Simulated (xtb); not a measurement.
# C2H9ClGe2 (SMILES [CH3][GeH]([GeH3])[CH2]Cl): GFN2-xTB

Aim: a structure relaxation of C2H9ClGe2. 

The calculation is run with xtb 6.7.1.

4 further runs of the same task are left out: 4 set aside as unsound or not needed.

## (1) The molecule

C2H9ClGe2: 14 atoms, total charge 0, spin state singlet. As SMILES, `[CH3][GeH]([GeH3])[CH2]Cl`. All atoms were displaced at random from a relaxed shape. The run starts from this shape.

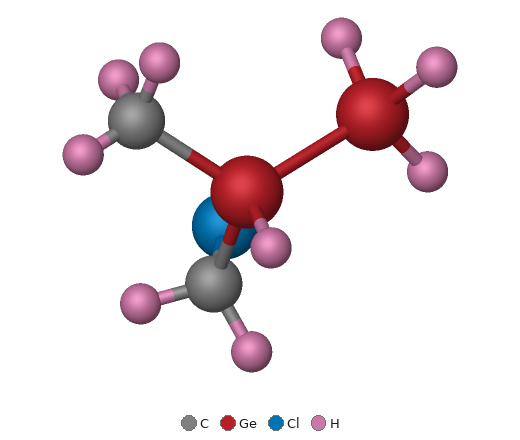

The structure, seen from a chosen angle (carbon grey, germanium red, chlorine blue, hydrogen pink).

## (2) A geometry optimisation at GFN2-xTB

The input, .CHRG:

```
0
```

The input, .UHF:

```
0
```

The input, geom.xyz:

```xyz
14

C     -1.21515000    -0.73104000     1.48575000
Ge    -0.25707000    -0.54427000    -0.23786000
Ge     2.08176000    -0.19258000    -0.21220000
C     -0.95668000     0.98129000    -1.19703000
Cl     0.04603000     2.43027000    -0.60818000
H     -2.21239000    -0.86900000     1.46240000
H     -0.86069000     0.24714000     2.09717000
H     -0.67345000    -1.44463000     2.06693000
H     -0.72928000    -1.82030000    -1.07071000
H      2.52224000     0.74800000     0.94167000
H      2.92049000    -1.46904000    -0.05363000
H      2.56802000     0.51623000    -1.36847000
H     -1.99552000     1.23094000    -0.91050000
H     -0.98255000     0.96280000    -2.33020000
```

The run is started by

```console
$ xtb geom.xyz -o lax | tee xtb.out
```

Log:

```text
* xtb version 6.7.1
   ID    Z sym.   atoms
    1    6 C      1, 4
    2   32 Ge     2, 3
    3   17 Cl     5
    4    1 H      6-14

           -------------------------------------------------
          |                Calculation Setup                |
           -------------------------------------------------

          program call               : xtb geom.xyz -o lax
          coordinate file            : geom.xyz
          omp threads                :                     1

           -------------------------------------------------
          |                 G F N 2 - x T B                 |
           -------------------------------------------------

      * Hamiltonian:
        H0-scaling (s, p, d)           1.850000    2.230000    2.230000
        zeta-weighting                 0.500000
      * Dispersion:
        s8                             2.700000
        a1                             0.520000
        a2                             5.000000
        s9                             5.000000
      * Repulsion:
        kExp                           1.500000    1.000000
        rExp                           1.000000
      * Coulomb:
        alpha                          2.000000
        third order                    shell-resolved
        anisotropic                    true
        a3                             3.000000
        a5                             4.000000
        cn-shift                       1.200000
        cn-exp                         4.000000
        max-rad                        5.000000

          ...................................................
          :                      SETUP                      :
          :.................................................:
          :  # basis functions                  47          :
          :  # atomic orbitals                  44          :
          :  # shells                           22          :
          :  # electrons                        32          :
          :  max. iterations                   250          :
          :  Hamiltonian                  GFN2-xTB          :
          :  restarted?                      false          :
          :  GBSA solvation                  false          :
          :  PC potential                    false          :
          :  electronic temp.          300.0000000     K    :
          :  accuracy                    1.0000000          :
          :  -> integral cutoff          0.2500000E+02      :
          :  -> integral neglect         0.1000000E-07      :
          :  -> SCF convergence          0.1000000E-05 Eh   :
          :  -> wf. convergence          0.1000000E-03 e    :
          :  Broyden damping             0.4000000          :
          :  net charge                          0          :
          :  unpaired electrons                  0          :
          ...................................................

 iter      E             dE          RMSdq      gap      omega  full diag
   1    -17.2354718 -0.172355E+02  0.726E+00    5.58       0.0  T
   2    -17.2050912  0.303806E-01  0.562E+00    5.43       1.0  T
   3    -17.2798558 -0.747646E-01  0.563E+00    5.88       1.0  T
[... 11 lines of this table left out ...]
  15    -17.3654138 -0.323460E-09  0.190E-04    5.86     141.0  T

   *** convergence criteria satisfied after 15 iterations ***

         #    Occupation            Energy/Eh            Energy/eV
      -------------------------------------------------------------
         1        2.0000           -1.0509461             -28.5977
       ...           ...                  ...                  ...
        10        2.0000           -0.4563477             -12.4179
        11        2.0000           -0.4404998             -11.9866
        12        2.0000           -0.4375036             -11.9051
[... 8 lines of this table left out ...]
        21                         -0.0625018              -1.7008
       ...                                ...                  ...
        44                          1.7024494              46.3260
      -------------------------------------------------------------
                  HL-Gap            0.2152319 Eh            5.8568 eV
             Fermi-level           -0.2960557 Eh           -8.0561 eV

 SCC (total)                   0 d,  0 h,  0 min,  0.024 sec
 SCC setup                      ...        0 min,  0.000 sec (  0.636%)
 Dispersion                     ...        0 min,  0.000 sec (  0.623%)
 classical contributions        ...        0 min,  0.000 sec (  0.126%)
 integral evaluation            ...        0 min,  0.003 sec ( 13.616%)
 iterations                     ...        0 min,  0.013 sec ( 55.396%)
 molecular gradient             ...        0 min,  0.007 sec ( 28.627%)
 printout                       ...        0 min,  0.000 sec (  0.900%)

[... 3 lines left out ...]
         :: total energy             -17.236937655406 Eh    ::
[... 39 lines left out ...]
          :   energy convergence         0.2000000E-04 Eh   :
          :   grad. convergence          0.2500000E-02 Eh/α :
[... 26 lines left out ...]
 * total energy  :   -17.2369377 Eh     change       -0.4447287E-10 Eh
[... 16 lines left out ...]
 * total energy  :   -17.2572310 Eh     change       -0.2029339E-01 Eh
[... 16 lines left out ...]
 * total energy  :   -17.2598995 Eh     change       -0.2668455E-02 Eh
[... 16 lines left out ...]
 * total energy  :   -17.2607167 Eh     change       -0.8172394E-03 Eh
[... 16 lines left out ...]
 * total energy  :   -17.2607730 Eh     change       -0.5625342E-04 Eh
[... 16 lines left out ...]
 * total energy  :   -17.2607938 Eh     change       -0.2076844E-04 Eh
[... 16 lines left out ...]
 * total energy  :   -17.2607956 Eh     change       -0.1816513E-05 Eh
[... 4 lines left out ...]
   *** GEOMETRY OPTIMIZATION CONVERGED AFTER 7 ITERATIONS ***
[... 2 lines left out ...]
 total energy gain   :        -0.0238579 Eh      -14.9711 kcal/mol
[... 15 lines left out ...]
 final structure:
[... 41 lines left out ...]
          |                Final Singlepoint                |
[... 18 lines left out ...]
          :  -> SCF convergence          0.1000000E-05 Eh   :
          :  -> wf. convergence          0.1000000E-03 e    :
[... 10 lines left out ...]
   *** convergence criteria satisfied after 3 iterations ***
[... 25 lines left out ...]
         :::::::::::::::::::::::::::::::::::::::::::::::::::::
         ::                     SUMMARY                     ::
         :::::::::::::::::::::::::::::::::::::::::::::::::::::
         :: total energy             -17.260795580114 Eh    ::
         :: gradient norm              0.000647658101 Eh/a0 ::
         :: HOMO-LUMO gap              6.229655106389 eV    ::
         ::.................................................::
         :: SCC energy               -17.390511896790 Eh    ::
         :: -> isotropic ES            0.000390336582 Eh    ::
         :: -> anisotropic ES          0.002303839705 Eh    ::
         :: -> anisotropic XC          0.006942892860 Eh    ::
         :: -> dispersion             -0.010302780166 Eh    ::
         :: repulsion energy           0.129716316676 Eh    ::
         :: add. restraining           0.000000000000 Eh    ::
         :: total charge              -0.000000000000 e     ::
         :::::::::::::::::::::::::::::::::::::::::::::::::::::

           -------------------------------------------------
          |                Property Printout                |
           -------------------------------------------------

    * Orbital Energies and Occupations

         #    Occupation            Energy/Eh            Energy/eV
      -------------------------------------------------------------
         1        2.0000           -1.0517818             -28.6204
       ...           ...                  ...                  ...
         4        2.0000           -0.5954225             -16.2023
         5        2.0000           -0.5764188             -15.6852
         6        2.0000           -0.5104108             -13.8890
[... 20 lines of this table left out ...]
        27                          0.0245149               0.6671
       ...                                ...                  ...
        44                          1.5958449              43.4251
      -------------------------------------------------------------
                  HL-Gap            0.2289356 Eh            6.2297 eV
             Fermi-level           -0.2837746 Eh           -7.7219 eV

     #   Z          covCN         q      C6AA      α(0)
     1   6 C        3.660    -0.151    23.736     6.991
     2  32 Ge       3.813     0.136   168.884    23.323
     3  32 Ge       3.779     0.083   170.062    23.406
[... 10 lines of this table left out ...]
    14   1 H        0.925     0.048     2.343     2.394

 Mol. C6AA /au·bohr⁶  :       3686.637350
 Mol. C8AA /au·bohr⁸  :     175007.396517
 Mol. α(0) /au        :         99.776422

Wiberg/Mayer (AO) data.
largest (>0.10) Wiberg bond orders for each atom

 ---------------------------------------------------------------------------
     #   Z sym  total        # sym  WBO       # sym  WBO       # sym  WBO
 ---------------------------------------------------------------------------
     1   6 C    3.989 --     8 H    0.968     6 H    0.967     7 H    0.965
                             2 Ge   0.923
     2  32 Ge   3.560 --     1 C    0.923     4 C    0.841     9 H    0.819
                             3 Ge   0.660
     3  32 Ge   3.459 --    11 H    0.857    12 H    0.854    10 H    0.852
                             2 Ge   0.660
     4   6 C    3.888 --    13 H    0.979    14 H    0.979     5 Cl   0.956
                             2 Ge   0.841
     5  17 Cl   1.107 --     4 C    0.956
     6   1 H    0.996 --     1 C    0.967
     7   1 H    0.997 --     1 C    0.965
[... 6 lines of this table left out ...]
    14   1 H    0.998 --     4 C    0.979
 ---------------------------------------------------------------------------

Topologies differ in total number of bonds
Writing topology from bond orders to xtbtopo.mol

molecular dipole:
                 x           y           z       tot (Debye)
 q only:       -0.268      -0.668       0.115
   full:       -0.648      -0.463       0.097       2.040
molecular quadrupole (traceless):
                xx          xy          yy          xz          yz          zz
 q only:        1.956      -0.480      -4.413       0.235       0.431       2.457
  q+dip:       -1.311      -1.654      -3.646      -0.100      -0.213       4.957
   full:        0.258      -1.105      -4.340       0.397      -0.600       4.081

           -------------------------------------------------
          |                Geometry Summary                 |
           -------------------------------------------------

      molecular mass/u    :      213.8009764
   center of mass at/Å    :        0.5049441       0.1429096      -0.2387927
  moments of inertia/u·Å² :        0.3134367E+03   0.3974303E+03   0.6042096E+03
rotational constants/cm⁻¹ :        0.5378321E-01   0.4241657E-01   0.2790030E-01

 * 12 selected distances

     #   Z          #   Z                                           value/Å
     1   6 C        2  32 Ge                                      1.9767172
     2  32 Ge       3  32 Ge                                      2.3964834 (max)
     4   6 C        5  17 Cl                                      1.7788961
     1   6 C        6   1 H                                       1.0867173 (min)
     1   6 C        7   1 H                                       1.0870847
     1   6 C        8   1 H                                       1.0872202
     2  32 Ge       9   1 H                                       1.5259274
     3  32 Ge      10   1 H                                       1.4967779
     3  32 Ge      11   1 H                                       1.5017286
     3  32 Ge      12   1 H                                       1.4958477
     4   6 C       13   1 H                                       1.0868044
     4   6 C       14   1 H                                       1.0871865

 * 5 distinct bonds (by element types)

   Z      Z             #   av. dist./Å        max./Å        min./Å
   1 H    6 C           5     1.0870026     1.0872202     1.0867173
   6 C   17 Cl          1     1.7788961     1.7788961     1.7788961
   1 H   32 Ge          4     1.5050704     1.5259274     1.4958477
   6 C   32 Ge          1     1.9767172     1.9767172     1.9767172
  32 Ge  32 Ge          1     2.3964834     2.3964834     2.3964834

optimized geometry written to: xtbopt.xyz

           -------------------------------------------------
          | TOTAL ENERGY              -17.260795580114 Eh   |
          | GRADIENT NORM               0.000647658101 Eh/α |
          | HOMO-LUMO GAP               6.229655106389 eV   |
           -------------------------------------------------

------------------------------------------------------------------------
------------------------------------------------------------------------
 total:
 * wall-time:     0 d,  0 h,  0 min,  0.198 sec
 *  cpu-time:     0 d,  0 h,  0 min,  0.197 sec
 * ratio c/w:     0.999 speedup
 SCF:
 * wall-time:     0 d,  0 h,  0 min,  0.024 sec
 *  cpu-time:     0 d,  0 h,  0 min,  0.024 sec
 * ratio c/w:     1.000 speedup
 ANC optimizer:
 * wall-time:     0 d,  0 h,  0 min,  0.153 sec
 *  cpu-time:     0 d,  0 h,  0 min,  0.153 sec
 * ratio c/w:     1.000 speedup
```

Standard error:

```text
normal termination of xtb
```

It also wrote xtbopt.xyz:

```text
14
 energy: -17.260795580114 gnorm: 0.000647658101 xtb: 6.7.1
C           -1.11114217327991       -0.67833883103710        1.52433344877250
Ge          -0.26796991208010       -0.58537207196100       -0.26111549317526
Ge           2.09357901747273       -0.18242003372108       -0.19908561602433
C           -1.00784711761561        1.02144345137088       -1.18903605681680
Cl           0.00769724898191        2.37253301821738       -0.63433133774688
H           -2.18507560550168       -0.82169467082711        1.44024785796446
H           -0.92850312560943        0.24494812435676        2.06833440012233
H           -0.70194757115060       -1.50017821918811        2.10673139357435
H           -0.70006141873571       -1.80608076543074       -1.06834610108858
H            2.48947847656675        0.68705102488177        0.95314148196722
H            2.91605530519495       -1.42953986012512       -0.04607194175607
H            2.61248853627526        0.48412194328496       -1.43359544364651
H           -2.03527439254223        1.25616593642920       -0.92362655215478
H           -0.92571726797634        0.98317095374930       -2.27244003999163
```

It took 0.24 s on 1 thread of Intel Xeon at 2.70GHz, shared host.

Steps, from the record of the run:

```tsv
step	energy from the first frame kept (eV)
0	0.0000
1	-0.5522
2	-0.6248
3	-0.6471
4	-0.6486
5	-0.6492
6	-0.6492
```

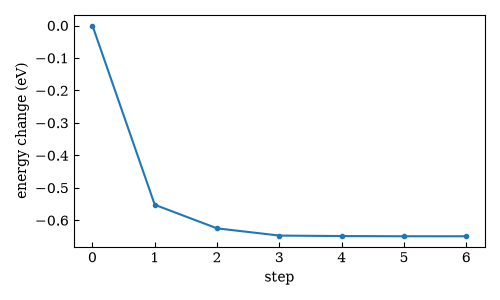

Energy along the run.

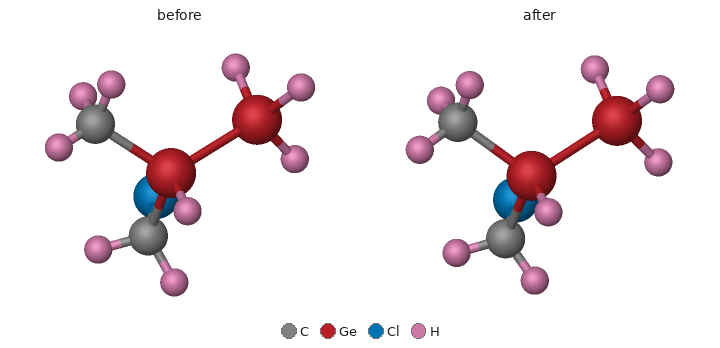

Before and after, at one scale.

After the run. Bond lengths: C1–Ge2 1.977 Å, Ge2–Ge3 2.396 Å, Ge2–C4 1.998 Å, C4–Cl5 1.779 Å, C1–H6 1.087 Å, C1–H7 1.087 Å, C1–H8 1.087 Å, Ge2–H9 1.526 Å, Ge3–H10 1.497 Å, Ge3–H11 1.502 Å, Ge3–H12 1.496 Å, C4–H13 1.087 Å, C4–H14 1.087 Å. Some angles: C1–Ge2–Ge3 113.9°, C1–Ge2–C4 107.4°, Ge3–Ge2–C4 104.0°, Ge2–C4–Cl5 104.8°, C1–Ge2–H9 108.6°, Ge3–Ge2–H9 115.3°, C4–Ge2–H9 107.0°, Ge2–C1–H6 111.0°, Ge2–C1–H7 109.9°, Ge2–C1–H8 111.0°.

## (3) What came out

At GFN2-xTB:

| quantity | value |
| --- | --- |
| total energy at the end | -17.26080 Eh |
| dipole moment | 2.04 D |
| HOMO energy | -10.84 eV |
| LUMO energy | -4.61 eV |
| HOMO–LUMO gap | 6.23 eV |
| dispersion energy | -27.05 kJ/mol |
| mean polarisability (D4 model) | 99.8 bohr³ |

**Reading.** At the final geometry: Bond lengths: C1–Ge2 1.977 Å, Ge2–Ge3 2.396 Å, Ge2–C4 1.998 Å, C4–Cl5 1.779 Å, C1–H6 1.087 Å, C1–H7 1.087 Å, C1–H8 1.087 Å, Ge2–H9 1.526 Å, Ge3–H10 1.497 Å, Ge3–H11 1.502 Å, Ge3–H12 1.496 Å, C4–H13 1.087 Å, C4–H14 1.087 Å. Some angles: C1–Ge2–Ge3 113.9°, C1–Ge2–C4 107.4°, Ge3–Ge2–C4 104.0°, Ge2–C4–Cl5 104.8°, C1–Ge2–H9 108.6°, Ge3–Ge2–H9 115.3°, C4–Ge2–H9 107.0°, Ge2–C1–H6 111.0°, Ge2–C1–H7 109.9°, Ge2–C1–H8 111.0°. The optimisation took 7 steps and changed the energy by -0.649 eV.
